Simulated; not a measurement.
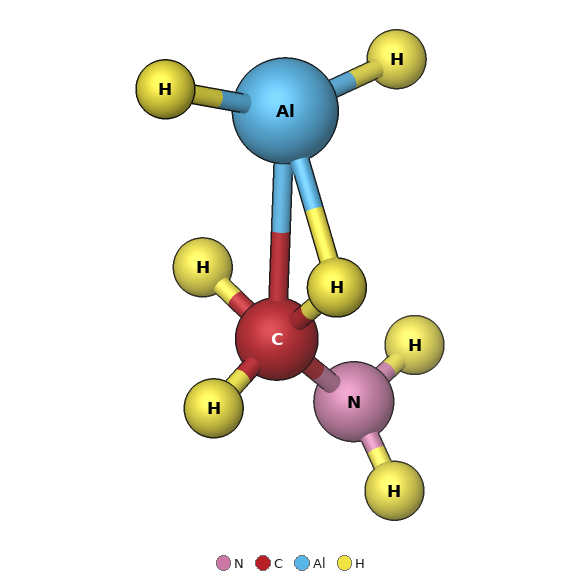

Charge +1, singlet. Computed geometry: PBE0-D4/def2-TZVP optimisation. No frequency run is at hand to confirm it as a minimum. Level of theory: RHF-CCSD(T), frozen core/def2-TZVPP.

What does the calculation give?

The species is CH₇AlN⁺.
- T1 diagnostic: 0.012

Cost: the CCSD(T)/def2-TZVPP run behind this (10 atoms in its input) took 27 s (wall time) on 2 threads of Intel Xeon Platinum 8488C. The host was shared with other jobs. The program was a development build.
